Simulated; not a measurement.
# Cd2S: structure types compared, part 3 of 3

Aim: relax 2 candidate structures of Cd2S by the same steps and rank them by energy.

DFT PBE, scalar-relativistic, plane waves, PAW. The steps go on from the part before.

## 8. A loose first relaxation (candidate B)

The input, input.yaml:

```yaml
crystal:
  lattice:
    - [5.2468083515, 0.0, 0.0]
    - [-2.6234041758, 4.5438693213, 0.0]
    - [0.0, 0.0, 3.3353464891]
  atoms:
    - { symbol: Cd, position: [0.3333333333, 0.6666666667, 0.5] }
    - { symbol: Cd, position: [0.6666666667, 0.3333333333, 0.5] }
    - { symbol: S, position: [0.0, 0.0, 0.0] }
basis:
  ecutwfc: 420
kpoints:
  mp_grid: { grid: [6, 6, 6] }
hamiltonian:
  xc: pbe
scf:
  occupations: { method: gaussian, width: 0.1 }
  lower_state_search: "off"
output:
  forces: true
  stress: true
  eigenvalues: true
relax:
  adjacent_minimum: "off"
  f_tol: 0.04
  max_steps: 70
  cell: { stress_tol: 0.4 }
```

The run is started by

```
$ dft run input.yaml --threads 1 --pin off --max-ram 2560MiB --backend cpu --events-out ev --progress --plain --runs-dir out
```

What it wrote:

```text
Warning: RAYON_NUM_THREADS=1 ignored (pool sized by the plan → 1); use --threads N
Engine: dft, x86_64-unknown-linux-gnu
Pseudopotentials: kind: paw
Pseudopotential: Cd, paw, valence charge 20, recommended cutoff 420 eV (normal), Cd.paw
Pseudopotential: S, paw, valence charge 6, recommended cutoff 420 eV (normal), S.paw
Functional definition: PBE
  parameter kappa = 0.804
  parameter beta = 0.06672455060314922
  exchange = pbe_x(kappa = kappa, mu = beta*pi^2/3)
  correlation = pbe_c(beta = beta)
Crystal: 3 atoms, lattice volume = 79.517 Å³
Basis set: ecut = 420 eV, 1553 PW (Γ), exchange–correlation on 72×72×48 points (8 copies of the dense FFT grid, shifted against one another)
Bands: 28, of which v1, the nominal top of the filled ones, is band 23 counted from 1 (22 counted from 0)
Symmetry: 24 space group operations
Space group: P6/mmm (ITA 191), of the structure as read, at distance tolerance 4.3e-5 Å
k-points: 28 of 216
Non-local potential: Cd, projectors of the file, l = 0: 3, l = 1: 2, l = 2: 2, l = 3: 1
Non-local potential: S, projectors of the file, l = 0: 2, l = 1: 2, l = 2: 2
PAW form: soft (Blöchl's): semilocal exchange-correlation on the pseudo side does not see the compensation charge
PAW one-centre angular grid: Cd, 590 points (default); XC on 64 Gauss nodes
PAW one-centre angular grid: S, 110 points (default); XC on 64 Gauss nodes
Initial density: superposition of atomic densities (neutral atoms: chi_scale 0, normalization atom), corrected by the library's trained network
Initial wavefunctions: pseudopotential atomic-orbital guess
Functional: x = pbe(κ = 0.804, μ = 0.2195149727645171), c = pbe(β = 0.06672455060314922)
SCF iter   1: F=—  HF=-17409.760730 eV  |F-HF|=—  |Δ(HF+E_count)|=         —  Δρ=4.13e-3  dr2=2.09e-2  ethr=1.77e-3  ⟨swp⟩=5.6  Hψ=3091  notcnv=0
preconditioner: auto → Resta (q_TF=auto, 2.490 Å⁻¹)  ε∞=5.6  [insulator: Δε(μ)=0.102 eV  Ē_g=10.669 eV  σ=0.100 eV  W_gap=0.51  n_scr=26 (ndim 8)  ℏωp=22.8 eV  f_vac=0.000  D(μ)=2.76/eV (n_scr^D=26)  ε∞_Penn≈5.6]
SCF iter   2: F=—  HF=-17409.757261 eV  |F-HF|=—  |Δ(HF+E_count)|=   3.47e-3  Δρ=1.75e-3  dr2=2.58e-3  ethr=4.54e-5  ⟨swp⟩=1.5  Hψ=1032  notcnv=0
preconditioner: auto → Kerker (q_TF=auto, 2.490 Å⁻¹)  [metal: Δε(μ)=0.071 eV  Ē_g=10.659 eV  σ=0.100 eV  W_gap=0.38  n_scr=26 (ndim 8)  ℏωp=22.8 eV  f_vac=0.000  D(μ)=2.63/eV (n_scr^D=26)]
SCF iter   3: F=—  HF=-17409.756908 eV  |F-HF|=—  |Δ(HF+E_count)|=   3.53e-4  Δρ=7.07e-4  dr2=5.06e-4  ethr=5.61e-6  ⟨swp⟩=2.0  Hψ=938  notcnv=0
SCF iter   4: F=—  HF=-17409.756912 eV  |F-HF|=—  |Δ(HF+E_count)|=   3.68e-6  Δρ=1.83e-4  dr2=2.38e-5  ethr=1.10e-6  ⟨swp⟩=2.0  Hψ=1190  notcnv=0
SCF iter   5: F=—  HF=-17409.756966 eV  |F-HF|=—  |Δ(HF+E_count)|=   5.40e-5  Δρ=7.24e-5  dr2=2.91e-6  ethr=5.18e-8  ⟨swp⟩=2.0  Hψ=1185  notcnv=0
SCF iter   6: F=—  HF=-17409.756966 eV  |F-HF|=—  |Δ(HF+E_count)|=   4.12e-7  Δρ=1.27e-5  dr2=1.40e-7  ethr=6.32e-9  ⟨swp⟩=2.0  Hψ=1368  notcnv=0
SCF iter   7: F=-17409.756966 eV  HF=-17409.756966 eV  |F-HF|=1.10e-9  |Δ(HF+E_count)|=   7.49e-8  Δρ=3.17e-6  dr2=1.43e-8  ethr=2.17e-10  ⟨swp⟩=5.7  Hψ=2721  notcnv=0
SCF 1 converged in 7 iterations: F = -17409.756966 eV  dr2 = 1.43e-8
relax step   1: F+E_penalty+E_count = -17409.75696612 eV  Δ(F+E_penalty+E_count) = +0.000e0 eV  max|allowed force component| = 6.785e-17 eV/Å  Δτ_max = 0.0000 Å  P = -4.794 GPa  Ω = 79.517 Å³  (7 SCF iters, dr2 threshold 1.00e-7 eV, accepted)
Crystal: 3 atoms, lattice volume = 70.604 Å³
Basis set: ecut = 420 eV, 1385 PW (Γ), exchange–correlation on 72×72×48 points (8 copies of the dense FFT grid, shifted against one another)
Initial density: handed on by an earlier stage of this run
Initial wavefunctions: those handed on with the density
iter 1 solved again at ethr=1.92e-5 eV; its pass at ethr=3.10e-3 eV (dr2=8.82e-3 eV) is discarded
SCF iter   1: F=—  HF=-17409.953301 eV  |F-HF|=—  |Δ(HF+E_count)|=         —  Δρ=2.67e-3  dr2=9.15e-3  ethr=1.92e-5  ⟨swp⟩=2.1  Hψ=4254  notcnv=0
preconditioner: auto → Kerker (q_TF=auto, 2.540 Å⁻¹)  [metal: Δε(μ)=0.090 eV  Ē_g=11.096 eV  σ=0.100 eV  W_gap=0.47  n_scr=26 (ndim 8)  ℏωp=24.2 eV  f_vac=0.000  D(μ)=2.97/eV (n_scr^D=26)]
SCF iter   2: F=—  HF=-17409.951729 eV  |F-HF|=—  |Δ(HF+E_count)|=   1.57e-3  Δρ=1.22e-3  dr2=2.18e-3  ethr=1.92e-5  ⟨swp⟩=1.2  Hψ=790  notcnv=0
SCF iter   3: F=—  HF=-17409.951226 eV  |F-HF|=—  |Δ(HF+E_count)|=   5.02e-4  Δρ=3.90e-4  dr2=2.13e-4  ethr=4.73e-6  ⟨swp⟩=1.4  Hψ=799  notcnv=0
SCF iter   4: F=—  HF=-17409.951186 eV  |F-HF|=—  |Δ(HF+E_count)|=   4.04e-5  Δρ=1.70e-4  dr2=2.26e-5  ethr=4.63e-7  ⟨swp⟩=2.9  Hψ=1210  notcnv=0
SCF iter   5: F=—  HF=-17409.951182 eV  |F-HF|=—  |Δ(HF+E_count)|=   4.25e-6  Δρ=5.55e-5  dr2=2.76e-6  ethr=4.92e-8  ⟨swp⟩=2.1  Hψ=1263  notcnv=0
SCF iter   6: F=-17409.951182 eV  HF=-17409.951182 eV  |F-HF|=1.37e-8  |Δ(HF+E_count)|=   1.96e-7  Δρ=1.61e-5  dr2=2.25e-7  ethr=6.52e-10  ⟨swp⟩=3.0  Hψ=2832  notcnv=0
SCF 2 converged in 6 iterations: F = -17409.951182 eV  dr2 = 2.25e-7
relax step   2: F+E_penalty+E_count = -17409.95118173 eV  Δ(F+E_penalty+E_count) = -1.942e-1 eV  max|allowed force component| = 1.110e-16 eV/Å  Δτ_max = 0.0000 Å  P = -1.417 GPa  Ω = 70.604 Å³  energy of the carried Pulay correction = +2.223e-3 eV  (6 SCF iters, dr2 threshold 3.00e-7 eV, accepted)
Crystal: 3 atoms, lattice volume = 67.431 Å³
Basis set: ecut = 420 eV, 1337 PW (Γ), exchange–correlation on 72×72×48 points (8 copies of the dense FFT grid, shifted against one another)
iter 1 solved again at ethr=2.69e-6 eV; its pass at ethr=3.10e-3 eV (dr2=1.24e-3 eV) is discarded
SCF iter   1: F=—  HF=-17409.961657 eV  |F-HF|=—  |Δ(HF+E_count)|=         —  Δρ=1.17e-3  dr2=1.35e-3  ethr=2.69e-6  ⟨swp⟩=2.8  Hψ=4258  notcnv=0
preconditioner: auto → Kerker (q_TF=auto, 2.560 Å⁻¹)  [metal: Δε(μ)=0.019 eV  Ē_g=11.277 eV  σ=0.100 eV  W_gap=0.11  n_scr=26 (ndim 8)  ℏωp=24.8 eV  f_vac=0.000  D(μ)=3.44/eV (n_scr^D=32)]
SCF iter   2: F=—  HF=-17409.961411 eV  |F-HF|=—  |Δ(HF+E_count)|=   2.46e-4  Δρ=5.41e-4  dr2=3.23e-4  ethr=2.69e-6  ⟨swp⟩=1.1  Hψ=787  notcnv=0
SCF iter   3: F=—  HF=-17409.961340 eV  |F-HF|=—  |Δ(HF+E_count)|=   7.10e-5  Δρ=1.82e-4  dr2=3.02e-5  ethr=7.02e-7  ⟨swp⟩=1.1  Hψ=790  notcnv=0
SCF iter   4: F=—  HF=-17409.961338 eV  |F-HF|=—  |Δ(HF+E_count)|=   1.43e-6  Δρ=6.85e-5  dr2=3.40e-6  ethr=6.58e-8  ⟨swp⟩=2.8  Hψ=1388  notcnv=0
SCF iter   5: F=-17409.961338 eV  HF=-17409.961338 eV  |F-HF|=7.39e-9  |Δ(HF+E_count)|=   6.42e-7  Δρ=1.84e-5  dr2=2.53e-7  ethr=6.52e-10  ⟨swp⟩=3.4  Hψ=3164  notcnv=0
SCF 3 converged in 5 iterations: F = -17409.961338 eV  dr2 = 2.53e-7
relax step   3: F+E_penalty+E_count = -17409.96133773 eV  Δ(F+E_penalty+E_count) = -1.016e-2 eV  max|allowed force component| = 7.401e-17 eV/Å  Δτ_max = 0.0000 Å  P = +0.679 GPa  Ω = 67.431 Å³  energy of the carried Pulay correction = +3.096e-3 eV  (5 SCF iters, dr2 threshold 3.00e-7 eV, accepted)
[... 10 lines left out ...]
relax step   4: F+E_penalty+E_count = -17409.96358252 eV  Δ(F+E_penalty+E_count) = -2.245e-3 eV  max|allowed force component| = 7.401e-17 eV/Å  Δτ_max = 0.0000 Å  P = +0.031 GPa  Ω = 68.401 Å³  energy of the carried Pulay correction = +2.823e-3 eV  (5 SCF iters, dr2 threshold 3.00e-7 eV, accepted)
[... 10 lines left out ...]
relax step   5: F+E_penalty+E_count = -17409.96977555 eV  Δ(F+E_penalty+E_count) = -6.193e-3 eV  max|allowed force component| = 1.110e-16 eV/Å  Δτ_max = 0.0000 Å  P = -0.292 GPa  Ω = 69.084 Å³  energy of the carried Pulay correction = +2.633e-3 eV  (6 SCF iters, dr2 threshold 3.00e-7 eV, accepted)
[... 11 lines left out ...]
relax step   6: F+E_penalty+E_count = -17410.01516767 eV  Δ(F+E_penalty+E_count) = -4.539e-2 eV  max|allowed force component| = 1.419e-16 eV/Å  Δτ_max = 0.0000 Å  P = -0.874 GPa  Ω = 70.456 Å³  energy of the carried Pulay correction = +2.254e-3 eV  (7 SCF iters, dr2 threshold 3.00e-7 eV, accepted)
[... 12 lines left out ...]
relax step   7: F+E_penalty+E_count = -17410.12091536 eV  Δ(F+E_penalty+E_count) = -1.057e-1 eV  max|allowed force component| = 3.701e-17 eV/Å  Δτ_max = 0.0000 Å  P = -0.919 GPa  Ω = 71.292 Å³  energy of the carried Pulay correction = +2.023e-3 eV  (7 SCF iters, dr2 threshold 3.00e-7 eV, accepted)
[... 11 lines left out ...]
relax step   8: F+E_penalty+E_count = -17410.17725782 eV  Δ(F+E_penalty+E_count) = -5.634e-2 eV  max|allowed force component| = 6.476e-17 eV/Å  Δτ_max = 0.0000 Å  P = +0.719 GPa  Ω = 70.398 Å³  energy of the carried Pulay correction = +2.253e-3 eV  (6 SCF iters, dr2 threshold 3.00e-7 eV, accepted)
[... 9 lines left out ...]
relax step   9: F+E_penalty+E_count = -17410.17931198 eV  Δ(F+E_penalty+E_count) = -2.054e-3 eV  max|allowed force component| = 7.401e-17 eV/Å  Δτ_max = 0.0000 Å  P = -0.216 GPa  Ω = 71.646 Å³  energy of the carried Pulay correction = +1.921e-3 eV  (4 SCF iters, dr2 threshold 3.00e-7 eV, accepted)
Basis set: ecut = 420 eV, 1375 PW (Γ), exchange–correlation on 64×64×50 points (8 copies of the dense FFT grid, shifted against one another)
Initial wavefunctions: pseudopotential atomic-orbital guess (no wavefunctions were taken with the density)
iter 1 solved again at ethr=1.14e-7 eV; its pass at ethr=3.10e-3 eV (dr2=5.23e-5 eV) is discarded
SCF iter   1: F=—  HF=-17410.178645 eV  |F-HF|=—  |Δ(HF+E_count)|=         —  Δρ=3.09e-4  dr2=9.43e-6  ethr=1.14e-7  ⟨swp⟩=3.0  Hψ=4801  notcnv=0
preconditioner: auto → Resta (q_TF=auto, 2.534 Å⁻¹)  ε∞=5.5  [insulator: Δε(μ)=0.140 eV  Ē_g=11.268 eV  σ=0.100 eV  W_gap=0.55  n_scr=20 (ndim 8)  ℏωp=24.0 eV  f_vac=0.000  D(μ)=2.01/eV (n_scr^D=8)  ε∞_Penn≈5.5]
SCF iter   2: F=—  HF=-17410.178666 eV  |F-HF|=—  |Δ(HF+E_count)|=   2.13e-5  Δρ=1.52e-4  dr2=2.76e-6  ethr=2.05e-8  ⟨swp⟩=2.0  Hψ=1255  notcnv=0
SCF iter   3: F=—  HF=-17410.178659 eV  |F-HF|=—  |Δ(HF+E_count)|=   7.51e-6  Δρ=3.53e-5  dr2=1.74e-7  ethr=6.00e-9  ⟨swp⟩=2.0  Hψ=1150  notcnv=0
SCF iter   4: F=—  HF=-17410.178659 eV  |F-HF|=—  |Δ(HF+E_count)|=   2.18e-7  Δρ=4.02e-6  dr2=8.91e-9  ethr=3.77e-10  ⟨swp⟩=2.0  Hψ=1175  notcnv=0
SCF iter   5: F=—  HF=-17410.178659 eV  |F-HF|=—  |Δ(HF+E_count)|=   5.01e-9  Δρ=1.51e-6  dr2=2.49e-9  ethr=4.17e-12  ⟨swp⟩=4.0  Hψ=2548  notcnv=0
SCF iter   6: F=-17410.178659 eV  HF=-17410.178659 eV  |F-HF|=2.18e-11  |Δ(HF+E_count)|=  4.07e-10  Δρ=3.93e-7  dr2=1.54e-10  ethr=4.17e-12  ⟨swp⟩=4.0  Hψ=2454  notcnv=0
SCF 10 converged in 6 iterations: F = -17410.178659 eV  dr2 = 1.54e-10
relax step  10: F+E_penalty+E_count = -17410.17865892 eV  Δ(F+E_penalty+E_count) = +6.531e-4 eV  max|allowed force component| = 1.850e-17 eV/Å  Δτ_max = 0.0000 Å  P = -0.192 GPa  Ω = 71.646 Å³  stress off target by 2.62e-1 GPa  SCF on the basis re-selected at this cell (its energy is not comparable with the rows above)  (6 SCF iters)
basis re-selected at this cell: Δ(F+E_penalty+E_count) = +6.531e-4 eV, ΔP = +0.024 GPa vs the last step (what re-selecting the basis moved, of the pressure what is left beyond the Pulay correction that the steps carried, after the strain that the cell walked since its last selection, with what the two solves' SCF thresholds leave and, on support functions, any second-order correction that the steps lacked; it is no measure of the basis error at this ecutwfc). The dense FFT grid was sized anew with the basis: this SCF ran on 32×32×25 points, the steps before it on 36×36×24, so part of this shift can come from that change (see relax.cell in the input reference). This SCF's stress stands 2.62e-1 GPa from its target on what of the cell is left free (relax.cell.stress_tol is 4.00e-1 GPa) and its largest allowed force component is 1.85e-17 eV/Å (relax.f_tol is 4.00e-2 eV/Å): within both
SCF converged after 6 iterations
Free energy (F): -17410.178659 eV
Harris-Foulkes:  -17410.178659 eV  (|F-HF|=2.18e-11)
Internal energy: -17410.168591 eV  (E = F + TS)
E sigma→0 (E₀):  -17410.173625 eV
Entropy (-TS):   -0.010068 eV (-3.356 meV/atom)
Fermi energy:    9.713447 eV
--- Per-component energies (eV) ---
  E_band       = -947.773238
  E_kinetic    = 1113.510253
  E_local      = -7417.021487  (includes V_loc(G=0)·N_el)
  E_nonlocal   = 94.029019
  E_hartree    = 3437.300936
  E_xc         = -448.868862
  E_vxc        = -528.355111  (∫ρ·V_xc dr)
  E_paw        = -8765.951234  (= ΣΔE_a)
  E_vpaw       = -1084.538606  (= ΣTr[D̂ρ^β])
  E_aug_tail   = 0.000029  (compensation charges beyond the density's cutoff)
  E_ewald      = -5423.167245
  E_smearing   = -0.010068  (= −TS)
  E_closure    = 0.000000  (closes the sum)
  Σ components = -17410.178659   (vs F -17410.178659, Δ=0.00e0)
--- Forces (eV/Å), atoms counted from 1 ---
  atom   1  Cd     0.00000000     0.00000000    -0.00000000
  atom   2  Cd     0.00000000    -0.00000000     0.00000000
  atom   3  S     -0.00000000    -0.00000000     0.00000000
  max |Σ_I F_I| component: 5.55e-17 eV/Å
--- Stress (GPa, compression-positive) ---
       -0.261513       0.000000       0.000000
       -0.000000      -0.261513      -0.000000
        0.000000      -0.000000      -0.054283
  P = ⅓ Tr σ = -0.1924 GPa (-1.924 kbar)
--- Band table (eV; the first three rows and the last of 28) ---
  k-point 0: bands = ["-93.0442", "-93.0316", "-54.1482", "-54.1482", "-54.0759", "-54.0724", "-54.0724", "-54.0621", "-2.5362", "0.4949", "0.7306", "0.7306", "0.8898", "0.8898", "1.0641", "1.0641", "1.3744", "1.4668", "1.4668", "5.1025", "7.8362", "7.8362", "8.6201", "11.9433", "11.9433", "13.1175", "15.7965", "16.2714"]
  k-point 1: bands = ["-93.0442", "-93.0316", "-54.1482", "-54.1482", "-54.0763", "-54.0724", "-54.0724", "-54.0624", "-2.4109", "0.5139", "0.7325", "0.7325", "0.8575", "0.8575", "1.0781", "1.0781", "1.4393", "1.4437", "1.4437", "4.9479", "7.9359", "7.9359", "8.4810", "12.2739", "12.2739", "13.3579", "14.1851", "17.6539"]
  k-point 2: bands = ["-93.0441", "-93.0316", "-54.1482", "-54.1482", "-54.0770", "-54.0723", "-54.0723", "-54.0631", "-2.1278", "0.5248", "0.7374", "0.7374", "0.7930", "0.7930", "1.1102", "1.1102", "1.3940", "1.3940", "1.5720", "4.5296", "8.1532", "8.1532", "8.7665", "11.8649", "13.1399", "13.1399", "14.1284", "16.1521"]
  k-point 27: bands = ["-93.0378", "-93.0378", "-54.1550", "-54.1103", "-54.1103", "-54.0703", "-54.0703", "-54.0654", "-1.9463", "0.1201", "0.5955", "0.5955", "0.9002", "0.9897", "0.9897", "1.5292", "1.5369", "1.5369", "1.9531", "6.2732", "7.2022", "7.2022", "7.6991", "7.6991", "13.2722", "13.2722", "13.9897", "18.3011"]
--- Relaxed structure (9 steps of the walk, 9 accepted, 1 SCFs on fresh bases) ---
  F+E_penalty+E_count = -17410.17865892 eV   max|allowed force component| = 1.850e-17 eV/Å   (the final SCF, on the basis selected at the relaxed cell)
  cell:  # Å, volume = 71.6462 Å³
    - [4.708766849962235, 2.590712828674145e-11, -2.2715646400486882e-33]
    - [-2.3543834250035536, 4.077911712552369, 7.287686611486065e-34]
    - [-1.593392746381741e-33, -9.95870466488588e-35, 3.731196082602537]
  atoms:
    - { symbol: Cd, position: [0.3333333333333333, 0.6666666666666666, 0.5000000000000001] }
    - { symbol: Cd, position: [0.6666666666666666, 0.33333333333333337, 0.5000000000000001] }
    - { symbol: S, position: [5.054779061361526e-34, -4.6910748063950757e-35, -3.385886556535973e-35] }
```

Wall time 9.8 s (1 thread of AMD EPYC 9B45 (Zen 5), shared host); peak memory 0.41 GiB.

Relaxation path:

```
step  energy from step 1 (eV/cell)  largest force component (eV/Å)  pressure (GPa)  volume (Å³)
   1                        0.0000                          0.0000           -4.79        79.52
   2                       -0.1942                          0.0000           -1.42        70.60
   3                       -0.2044                          0.0000            0.68        67.43
   4                       -0.2066                          0.0000            0.03        68.40
   5                       -0.2128                          0.0000           -0.29        69.08
   6                       -0.2582                          0.0000           -0.87        70.46
   7                       -0.3639                          0.0000           -0.92        71.29
   8                       -0.4203                          0.0000            0.72        70.40
   9                       -0.4223                          0.0000           -0.22        71.65
  10                       -0.4217                          0.0000           -0.19        71.65
```

Step 1 is the start. Step 10 repeats the geometry before it on a plane-wave basis chosen anew for that cell, so its energy need not be comparable with the rows above.

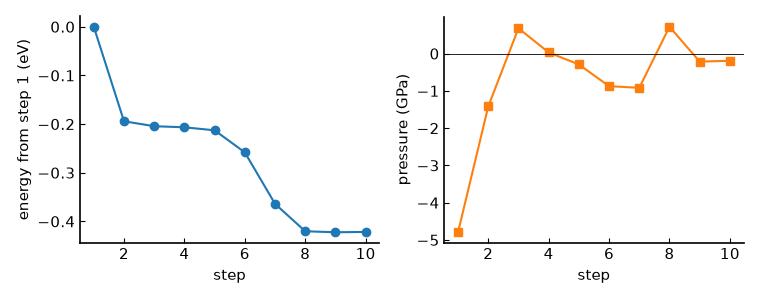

Energy and pressure along the relaxation.

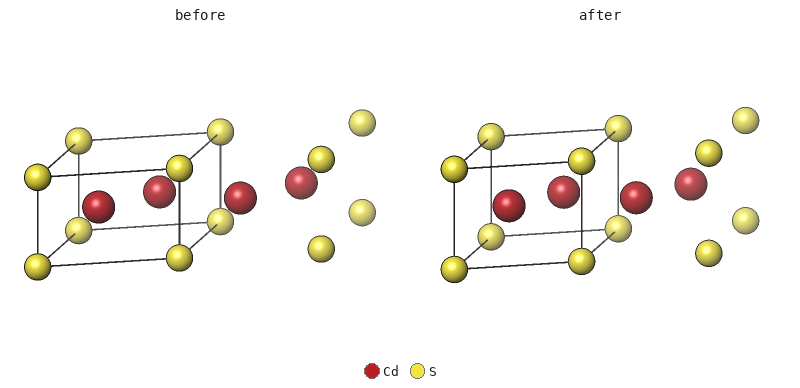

Before and after, at one scale.

|  | before | after | change |
| --- | --- | --- | --- |
| a (Å) | 5.247 | 4.709 | -10.3 % |
| b (Å) | 5.247 | 4.709 | -10.3 % |
| c (Å) | 3.335 | 3.731 | +11.9 % |
| volume (Å³/atom) | 26.51 | 23.88 | -9.9 % |
| shortest distance (Å) | 3.029 | 2.719 | -10.3 % |
| space group (0.01 Å) | P6/mmm | P6/mmm | same |

Forces and stress were held to the start's 24 operations: a distortion of lower symmetry was not tested.

## 9. The relaxation (candidate B)

The input, input.yaml:

```yaml
crystal:
  lattice:
    - [4.70876685, 0.0, 0.0]
    - [-2.354383425, 4.0779117126, 0.0]
    - [0.0, 0.0, 3.7311960826]
  atoms:
    - { symbol: Cd, position: [0.3333333333, 0.6666666667, 0.5] }
    - { symbol: Cd, position: [0.6666666667, 0.3333333333, 0.5] }
    - { symbol: S, position: [0.0, 0.0, 0.0] }
basis:
  ecutwfc: 420
kpoints:
  mp_grid: { grid: [12, 12, 12] }
hamiltonian:
  xc: pbe
scf:
  occupations: { method: gaussian, width: 0.1 }
output:
  forces: true
  stress: true
  eigenvalues: true
relax:
  adjacent_minimum: "off"
  f_tol: 0.01
  max_steps: 80
  cell: { stress_tol: 0.05 }
```

The run is started by

```
$ dft run input.yaml --threads 1 --pin off --max-ram 2560MiB --backend cpu --events-out ev --progress --plain --runs-dir out
```

What it wrote, cut to the lines that bear on the results:

```text
Warning: RAYON_NUM_THREADS=1 ignored (pool sized by the plan → 1); use --threads N
[...]
[... 4 set-up lines as earlier in the session ...]
[...]
Crystal: 3 atoms, lattice volume = 71.646 Å³
[...]
  F+E_penalty+E_count = -17410.16132882 eV   max|allowed force component| = 1.203e-16 eV/Å   (the final SCF, on the basis selected at the relaxed cell)
  cell:  # Å, volume = 71.2393 Å³
    - [4.709379924134622, 0.0, 0.0]
    - [-2.354689962067311, 4.078442650373015, 0.0]
    - [0.0, 0.0, 3.7090382250987433]
  atoms:
    - { symbol: Cd, position: [0.33333333333333337, 0.6666666666666667, 0.49999999999999994] }
    - { symbol: Cd, position: [0.6666666666666666, 0.33333333333333337, 0.49999999999999994] }
    - { symbol: S, position: [-2.2942446224790315e-35, -3.279745724108635e-36, 0.0] }
```

Run time: 14 s. Hardware: 1 thread of AMD EPYC 9B45 (Zen 5), shared host; peak memory 0.54 GiB.

The steps of the relaxation:

```csv
step,E - E(step 1) (eV/cell),largest force component (eV/Å),pressure (GPa),volume (Å³)
1,0.0000,0.0000,-0.15,71.65
2,-0.0004,0.0000,-0.02,71.33
3,-0.0005,0.0000,0.00,71.24
4,-0.0004,0.0000,0.00,71.24
```

Step 1 is the start. Step 4 repeats the geometry before it on a plane-wave basis chosen anew for that cell, so its energy need not be comparable with the rows above.

|  | before | after | change |
| --- | --- | --- | --- |
| a (Å) | 4.709 | 4.709 | 0.0 % |
| b (Å) | 4.709 | 4.709 | 0.0 % |
| c (Å) | 3.731 | 3.709 | -0.6 % |
| volume (Å³/atom) | 23.88 | 23.75 | -0.6 % |
| shortest distance (Å) | 2.719 | 2.719 | 0.0 % |
| space group (0.01 Å) | P6/mmm | P6/mmm | same |

Forces and stress were held to the start's 24 operations: a distortion of lower symmetry was not tested.

## 10. A run with other settings

The input, input.yaml:

```yaml
crystal:
  lattice:
    - [4.7093799241, 0.0, 0.0]
    - [-2.3546899621, 4.0784426504, 0.0]
    - [0.0, 0.0, 3.7090382251]
  atoms:
    - { symbol: Cd, position: [0.3333333333, 0.6666666667, 0.5] }
    - { symbol: Cd, position: [0.6666666667, 0.3333333333, 0.5] }
    - { symbol: S, position: [0.0, 0.0, 0.0] }
basis:
  ecutwfc: 420
kpoints:
  mp_grid: { grid: [12, 12, 12], kspacing: 0.3 }
hamiltonian:
  xc: pbe
scf:
  occupations: { method: gaussian, width: 0.1 }
  max_iter: 80
output:
  forces: true
  eigenvalues: true
  stress: true
```

The run is started by

```
$ dft run input.yaml --threads 1 --pin off --max-ram 2560MiB --backend cpu --events-out ev --progress --plain --runs-dir out
```

What it wrote:

```text
Error: invalid value for `kpoints.mp_grid.kspacing`: mutually exclusive with `grid` — set one or the other
```

It took 0.04 s on 1 thread of AMD EPYC 9B45 (Zen 5), shared host; peak memory 0.086 GiB.

## 11. What went wrong

Nothing was computed: the input was turned down at the start. Its message: «invalid value for `kpoints.mp_grid.kspacing`: mutually exclusive with `grid` — set one or the other»

Look at the input: kpoints.mp_grid.kspacing is 0.3. The mesh can't be built from what was typed.

What to do: delete kpoints.mp_grid.kspacing.

## 12. Results

This closing draws on all 3 parts.

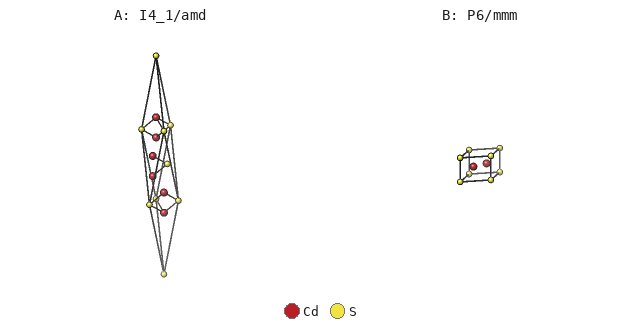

The relaxed structures, one cell each, at one scale.

Formation energies count from the elements, computed with the same settings in runs not shown here.

```
candidate                           start  space group at the end  atoms  volume (Å³/atom)  energy above the lowest (meV/atom)  gap on the mesh (eV)  formation energy (eV/atom)
        A  ThSi2 type (I4_1/amd, No. 141)                I4_1/amd      6             22.27                                 0.0                  0.00                      -0.095
        B    Li2Pt type (P6/mmm, No. 191)                  P6/mmm      3             23.75                               363.9                  0.00                      +0.269
```

What this shows: The lowest is A, in I4_1/amd; B follows 364 meV/atom higher. The ranking holds among these candidates alone. With -0.09 eV/atom the lowest lies under the elements, which doesn't yet make it stable against other compounds of them. Spin polarisation is off in the runs that give these values; a magnetic solution could lie lower.
